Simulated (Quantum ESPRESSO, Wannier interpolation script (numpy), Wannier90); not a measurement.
# Spin Hall response of 1T NbTe2 monolayer, part 2 of 2

How well does 1T NbTe2 monolayer turn a charge current into a spin current?

Quantum ESPRESSO and Wannier90; PBE, plane waves, spinors with spin–orbit coupling; Wannier interpolation.

So far. Step 3 (Relaxation): Over 9 geometries the lattice constant goes from 3.668 to 3.655 Å and the thickness between the outer atoms from 3.71 to 3.73 Å; the total force ends at 0.0056 eV/Å. Step 4 (The state with spin–orbit coupling): The run, held to time reversal, converged; its Fermi energy lies at 2.45 eV on this program's zero.

### Step 8. Wannier90

Level of this step: PBE plane-wave DFT on spinors with spin-orbit coupling, PseudoDojo norm-conserving fully relativistic potentials; Wannier functions (Wannier90).

The subspace is chosen for smoothness across the zone with the frozen states kept; with no localisation steps the functions are the projections of the trial orbitals on that subspace.

File w.win:

```
num_wann = 28
num_bands = 94
exclude_bands = 1-28
dis_win_max = 20.59
dis_froz_max = 5.45
dis_num_iter = 100
dis_conv_tol = 1e-7
dis_mix_ratio = 0.8
num_iter = 0
conv_tol = 1e-6
conv_window = 4
num_print_cycles = 50
guiding_centres = true
spinors = true
spn_formatted = true
write_u_matrices = true
begin projections
f=0.000000,0.000000,0.500000:s;d
f=0.333333,0.666667,0.613182:s;p
f=0.666667,0.333333,0.386818:s;p
end projections
begin unit_cell_cart
ang
 3.65457416 0.00000000 0.00000000
 -1.82728708 3.16495406 0.00000000
 0.00000000 0.00000000 16.49000000
end unit_cell_cart
begin atoms_frac
Nb 0.00000000 0.00000000 0.50000000
Te 0.33333333 0.66666667 0.61318215
Te 0.66666667 0.33333333 0.38681785
end atoms_frac
mp_grid = 4 4 1
begin kpoints
 0.0000000000 0.0000000000 0.0000000000
 0.0000000000 0.2500000000 0.0000000000
 0.0000000000 0.5000000000 0.0000000000
 ... (the rest of the uniform mesh)
end kpoints
```

Launch:

```console
> OMP_NUM_THREADS=1 mpirun -n 4 wannier90.x w > wannier90.out
```

What it wrote:

```text
[excerpt: banners, tables of k-points and intermediate centres left out]
                                    SYSTEM
                                    ------
                              Lattice Vectors (Ang)
                    a_1     3.654574   0.000000   0.000000
                    a_2    -1.827287   3.164954   0.000000
                    a_3     0.000000   0.000000  16.490000
                   Unit Cell Volume:     190.73256  (Ang^3)
                        Reciprocal-Space Vectors (Ang^-1)
                    b_1     1.719266   0.992619  -0.000000
                    b_2     0.000000   1.985237   0.000000
                    b_3     0.000000  -0.000000   0.381030
 *----------------------------------------------------------------------------*
 |   Site       Fractional Coordinate          Cartesian Coordinate (Ang)     |
 +----------------------------------------------------------------------------+
 | nb   1   0.00000   0.00000   0.50000   |    0.00000   0.00000   8.24500    |
 | te   1   0.33333   0.66667   0.61318   |   -0.00000   2.10997  10.11137    |
 | te   2   0.66667   0.33333   0.38682   |    1.82729   1.05498   6.37863    |
 *----------------------------------------------------------------------------*
                                ------------
                                K-POINT GRID
                                ------------
             Grid size =  4 x  4 x  1      Total points =   16
 *---------------------------------- MAIN ------------------------------------*
 |  Number of Wannier Functions               :                28             |
 |  Number of Objective Wannier Functions     :                28             |
[... cut ...]
 | Iter  Delta Spread     RMS Gradient      Spread (Ang^2)            |<-- CONV
 +--------------------------------------------------------------------+<-- CONV
 Initial State
      0     0.564E+02     0.0000000000       56.4324160685             <-- CONV
 Final State
  WF centre and spread    1  (  0.000011,  0.000030,  8.244998 )     2.87175454
  WF centre and spread    2  ( -0.000006, -0.000001,  8.244999 )     2.87175453
  WF centre and spread    3  ( -0.000000, -0.000000,  8.245000 )     1.77718364
  WF centre and spread    4  (  0.000000,  0.000000,  8.245000 )     1.77718364
  WF centre and spread    5  (  0.000000,  0.000000,  8.245000 )     1.71995052
  WF centre and spread    6  ( -0.000000, -0.000000,  8.245000 )     1.71995052
  WF centre and spread    7  (  0.000000,  0.000001,  8.245000 )     1.71994767
  WF centre and spread    8  ( -0.000000, -0.000000,  8.245000 )     1.71994767
  WF centre and spread    9  (  0.000000,  0.000000,  8.245000 )     1.67622208
  WF centre and spread   10  ( -0.000000, -0.000000,  8.245000 )     1.67622208
  WF centre and spread   11  (  0.000000,  0.000000,  8.245000 )     1.67622142
  WF centre and spread   12  ( -0.000000, -0.000000,  8.245000 )     1.67622142
  WF centre and spread   13  ( -0.000017,  2.109979, 10.092741 )     1.46953601
  WF centre and spread   14  ( -0.000017,  2.109979, 10.092741 )     1.46953591
  WF centre and spread   15  (  0.000001,  2.109972, 10.179180 )     2.53192217
  WF centre and spread   16  ( -0.000001,  2.109970, 10.179181 )     2.53192125
  WF centre and spread   17  (  0.000018,  2.097140, 10.121113 )     2.19298468
  WF centre and spread   18  (  0.000017,  2.097140, 10.121115 )     2.19298132
  WF centre and spread   19  ( -0.000000,  2.123531, 10.121114 )     2.19302322
  WF centre and spread   20  ( -0.000000,  2.123530, 10.121112 )     2.19302625
  WF centre and spread   21  (  1.827304,  1.054975,  6.397259 )     1.46953561
  WF centre and spread   22  (  1.827304,  1.054975,  6.397259 )     1.46953571
  WF centre and spread   23  (  1.827289,  1.054987,  6.310819 )     2.53192022
  WF centre and spread   24  (  1.827287,  1.054984,  6.310819 )     2.53192114
  WF centre and spread   25  (  1.827270,  1.067815,  6.368883 )     2.19297765
  WF centre and spread   26  (  1.827269,  1.067814,  6.368885 )     2.19298100
  WF centre and spread   27  (  1.827288,  1.041425,  6.368890 )     2.19302860
  WF centre and spread   28  (  1.827287,  1.041424,  6.368888 )     2.19302557
  Sum of centres and spreads ( 14.618304, 25.319671,230.859995 )    56.43241605
         Spreads (Ang^2)       Omega I      =    42.707910944
        ================       Omega D      =     0.134166697
                               Omega OD     =    13.590338427
    Final Spread (Ang^2)       Omega Total  =    56.432416069
 Writing checkpoint file w.chk... done
 *---------------------------------------------------------------------------*
 |                               PLOTTING                                    |
 *---------------------------------------------------------------------------*
 All done: wannier90 exiting
```

Numbers from this step:

* gauge-invariant spread: 42.71 Å²
* diagonal spread: 0.1342 Å²
* off-diagonal spread: 13.59 Å²
* total spread: 56.43 Å²

### Step 9. Check of the interpolation

Before any sum the model is held against the path.

File w.win:

```
(the same file with)
geninterp = true
```

Launch:

```console
> OMP_NUM_THREADS=1 postw90.x w > geninterp.out
```

What it wrote:

```text
[excerpt: banners, tables of k-points and intermediate centres left out]
                                    SYSTEM
                                    ------
                              Lattice Vectors (Ang)
                    a_1     3.654574   0.000000   0.000000
                    a_2    -1.827287   3.164954   0.000000
                    a_3     0.000000   0.000000  16.490000
                   Unit Cell Volume:     190.73256  (Ang^3)
                        Reciprocal-Space Vectors (Ang^-1)
                    b_1     1.719266   0.992619  -0.000000
                    b_2     0.000000   1.985237   0.000000
                    b_3     0.000000  -0.000000   0.381030
 *----------------------------------------------------------------------------*
 |   Site       Fractional Coordinate          Cartesian Coordinate (Ang)     |
 +----------------------------------------------------------------------------+
 | nb   1   0.00000   0.00000   0.50000   |    0.00000   0.00000   8.24500    |
 | te   1   0.33333   0.66667   0.61318   |   -0.00000   2.10997  10.11137    |
 | te   2   0.66667   0.33333   0.38682   |    1.82729   1.05498   6.37863    |
 *----------------------------------------------------------------------------*
 *-------------------------------- POSTW90 -----------------------------------*
 |  Number of Wannier Functions               :                28             |
 |  Number of electrons per state             :                 1             |
 |  Scissor shift applied to conduction bands :             0.000             |
 |  Number of valence bands                   :       not defined             |
 |  Fermi energy (eV)                         :             0.000             |
 |  Output verbosity (1=low, 5=high)          :                 1             |
[... cut ...]
 *----------------------------------------------------------------------------*
 *----------------------------------------------------------------------------*
 *------------------------Generic Band Interpolation--------------------------*
 |  Compute Properties at given k-points      :                 T             |
 |  Calculate band gradients                  :                 F             |
 |  Write data into a single file             :                 T             |
 *----------------------------------------------------------------------------*
 *---------------------------------- K-MESH ----------------------------------*
 +----------------------------------------------------------------------------+
 |                    Distance to Nearest-Neighbour Shells                    |
 |                    ------------------------------------                    |
 |          Shell             Distance (Ang^-1)          Multiplicity         |
 |          -----             -----------------          ------------         |
 +----------------------------------------------------------------------------+
 | The b-vectors are chosen automatically                                     |
 | The following shells are used:                       1,  2                 |
 +----------------------------------------------------------------------------+
 |                        Shell   # Nearest-Neighbours                        |
 |                        -----   --------------------                        |
 |                          1               2                                 |
 |                          2               6                                 |
 +----------------------------------------------------------------------------+
 | Completeness relation is fully satisfied [Eq. (B1), PRB 56, 12847 (1997)]  |
 +----------------------------------------------------------------------------+
 |                  b_k Vectors (Ang^-1) and Weights (Ang^2)                  |
 |                  ----------------------------------------                  |
 |            No.         b_k(x)      b_k(y)      b_k(z)        w_b           |
 |            ---        --------------------------------     --------        |
 +----------------------------------------------------------------------------+
 |                           b_k Directions (Ang^-1)                          |
 |                           -----------------------                          |
 |            No.           x           y           z                         |
 |            ---        --------------------------------                     |
 +----------------------------------------------------------------------------+
 Reading restart information from file w.chk :
 written on   at 00:45:33 ... done
 *---------------------------------------------------------------------------*
 |                      Generic Band Interpolation routines                  |
 *---------------------------------------------------------------------------*
 |                                All done.                                  |
 *---------------------------------------------------------------------------*
 *===========================================================================*
 *===========================================================================*
 All done: postw90 exiting
```

Wannier model against the run's bands. Electronic bands along the path, in eV, zero at the Fermi level; # counts the bands kept:

```
point    #11    #12    #13    #14   #15   #16   #17   #18
    Γ   0.11   0.11   0.11   0.11  0.76  0.76  1.49  1.49
    M  -1.03  -1.03  -0.55  -0.55  1.54  1.54  1.96  1.96
    K  -2.52  -2.52   0.90   0.90  1.05  1.05  1.36  1.37
    Γ   0.11   0.11   0.11   0.11  0.76  0.76  1.49  1.49
```

The same for DFT:

```csv
point,#11,#12,#13,#14,#15,#16,#17,#18
Γ,0.11,0.11,0.11,0.11,0.76,0.76,1.49,1.49
M,-1.03,-1.03,-0.55,-0.55,1.54,1.54,1.96,1.96
K,-2.55,-2.55,0.92,0.92,1.05,1.05,1.34,1.34
Γ,0.11,0.11,0.11,0.11,0.76,0.76,1.49,1.49
```

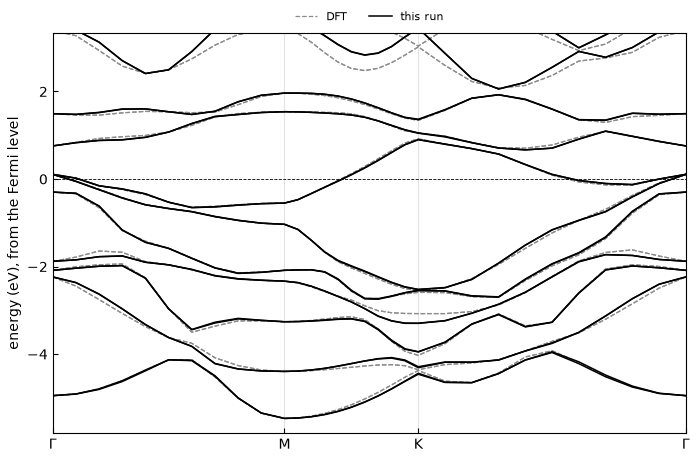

Electronic bands along the path; dashed: DFT.

Read from the output:

| Item | Value |
| --- | --- |
| miss along the path near the Fermi energy, r.m.s. | 0.0242 eV |
| miss along the path near the Fermi energy, largest | 0.0751 eV |

### Step 10. Interpolation on dense meshes

The spin Berry curvature peaks sharply where spin–orbit coupling splits states near the Fermi energy, so the sum is repeated on finer meshes, and a temperature smooths the occupation step.

A script takes Wannier90's subspace and gauge as they are, with no iterations of its own, and reads the exact spin matrices. Pairs of states closer than 0.02 eV are damped in the spin and orbital sums (the key broadening serves the optics alone). Meshes are rounded to multiples of the Wannier mesh, and the results are averaged over the point group, which imposes its zeros and equalities. The cell holds 16.5 Å along the normal, vacuum included. Logs give S/cm of that cell; tables and results give the sheet's conductance, and components with a current or field along the normal have no meaning.

File berry.in:

```
seed = w
model = wannier90
reduce_mesh = true
fermi_energy = 2.45036
temperature = 100
threads = 4
electrons = 17
meshes = 52 52 1  112 112 1  164 164 1
outer_window = -10.22 20.59
frozen_window = -10.22 5.45
broadening = 0.2
```

Launch:

```console
> python berry.py berry.in
```

What it wrote:

```text
Wannier interpolation of Berry-phase quantities

 bands 94, functions 28, k-points 16 (4 4 1), neighbours 8
 states in the outer window: 78 to 92; frozen: 22 to 24
 subspace: Omega_I = 42.7079 A^2 [...]; least singular value of the projections 2.63e-01; [...]; share on the trial orbitals 0.9370
 total spread 56.4324 A^2
   n      centre (A)                     spread (A^2)
   1    0.0000    0.0000    8.2450     2.8718
   2    0.0000    0.0000    8.2450     2.8718
   3    0.0000    0.0000    8.2450     1.7772
   4    0.0000    0.0000    8.2450     1.7772
   5    0.0000    0.0000    8.2450     1.7200
   6    0.0000    0.0000    8.2450     1.7200
[...]
sums are averaged over 24 operations of the point group (12 with time reversal)
 Fermi level of the model for 17 electrons at 100 K: 2.3699 eV (-80 meV from the typed one)
 model ready after 1 s

 anomalous Hall conductivity at the Fermi level (S/cm)
   mesh            T = 0: yz          zx          xy    |  T: yz          zx          xy       seconds   points summed
   52   52    1          0.0         0.0         0.0  |         0.0         0.0         0.0       0.9      2704
  112  112    1          0.0         0.0         0.0  |         0.0         0.0         0.0       0.5      1280
  164  164    1          0.0         0.0         0.0  |         0.0         0.0         0.0       0.9      2576
 mesh 52 52 1: spin Hall z:xy x:yz y:zx     -63.4      -7.5      -4.8; orbital      54.8     146.5     887.4; Nernst   0.000   0.000   0.000
 mesh 112 112 1: spin Hall z:xy x:yz y:zx     -64.2      -7.5      -4.8; orbital      54.9     146.4     887.2; Nernst   0.000   0.000   0.000
 mesh 164 164 1: spin Hall z:xy x:yz y:zx     -63.4      -7.5      -4.7; orbital      54.2     146.4     888.2; Nernst   0.000   0.000   0.000
 largest part removed by the averaging on the shifted mesh 52 52 1 (noise of model and mesh): ahc 0, shc 1, ohc 2

 at the Fermi level, T = 100 K: states below 17.001, density of states 2.856 /eV a cell
[...]
plasma energies xx yy zz (eV):    2.572    2.572    0.000
[...]
spin Hall conductivity ((hbar/e) S/cm); rows current, columns field
   x       -66.2        0.0        0.0
             0.0       66.2       -7.5
             0.0        4.7        0.0
   y         0.0       66.2        7.5
            66.2        0.0        0.0
            -4.7        0.0        0.0
   z         0.0      -63.4        0.0
            63.4        0.0        0.0
             0.0        0.0        0.0
 orbital (atom-centred) Hall conductivity ((hbar/e) S/cm); rows current, columns field
   x       149.7        0.0        0.0
             0.0     -149.7      146.4
             0.0     -888.2        0.0
   y         0.0     -149.7     -146.4
          -149.7        0.0        0.0
           888.2        0.0        0.0
   z         0.0       54.2        0.0
           -54.2        0.0        0.0
             0.0        0.0        0.0
[...]
done after 3 s
```

Run time: 3.4 s. Hardware: 4 threads; peak memory 0.14 GiB.

Counting electrons on the dense mesh moves the Fermi energy by -80 meV from the typed one; the mesh and smearing of the self-consistent run and the miss of the model all enter. All sums of the script use the moved value.

The model follows the run's bands within 1.5 eV of the Fermi energy to 24 meV r.m.s. and 75 meV at worst, inside the 50 and 400 meV that were set as limits.

On the meshes from coarse to fine the spin Hall component z:xy at 100 K reads -0.270, -0.273 and -0.270 (hbar/e) e²/h. The last step changes it by about 1 %, so at the Fermi energy the sum has settled for this model.

T = 100 K, mesh [164, 164, 1]. The spin Hall conductivity, z:xy by shift of the Fermi energy, zero at the neutral filling:

```
shift of the Fermi energy (eV)  spin Hall conductivity, z:xy ((hbar/e) e²/h)
                         -1.50                                         -1.08
                         -1.25                                        -0.673
                         -1.00                                        -0.377
                         -0.75                                        -0.374
                         -0.50                                         -1.06
                         -0.25                                        -0.758
                          0.00                                        -0.270
                          0.25                                        -0.186
                          0.50                                        -0.383
                          0.75                                         -1.49
                          1.00                                        -0.086
                          1.25                                         -1.40
                          1.50                                          1.30
```

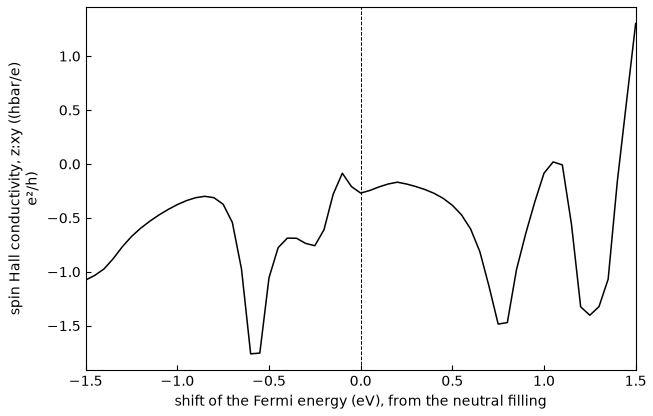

Spin Hall conductivity, z:xy, plotted against shift of the Fermi energy.

### Step 11. Size in conductance quanta

The log gives -63.4 (ħ/e) × S/cm for a cell 16.49 Å high. A sheet's conductance is that value times the height: -63.4 S/cm × 16.49×10⁻⁸ cm = -1.045×10⁻⁵ S. One quantum is e²/h = 3.874×10⁻⁵ S, so the sheet carries -0.270 (ħ/e) × e²/h, whatever the vacuum.

### Step 12. Summary of results

```
spin Hall conductivity z:xy (spin:current,field) at 100 K : -0.27 (hbar/e) e²/h
Wannier functions                                         : 28, miss along the path 24 meV r.m.s. near the Fermi energy
```

What this shows: The spin Hall conductivity z:xy is -0.27 (hbar/e) e²/h. Only the intrinsic part is computed; wherever there are carriers, scattering adds side-jump and skew parts of either sign.

[Logs and program files are shortened in this print: banners, set-up blocks, solver, clock and traceback lines can be left out without a mark of their own.]

[Logs are printed without paths, hosts, clocks, repeated set-up lines and the standing remarks that a program may print on its own settings, such as how far it seeks lower states.]

[Hosts, paths, dates, database ids (printed as entryN), source tags and the programs' standing remarks are cut or masked in the printed files.]

[Where a cell is said to come from a database of computed structures, the database is the Materials Project.]

[Lattice constants of own cells that a recipe calls measured were typed without a cited source.]

[This study's Quantum ESPRESSO runs used version 7.5.]
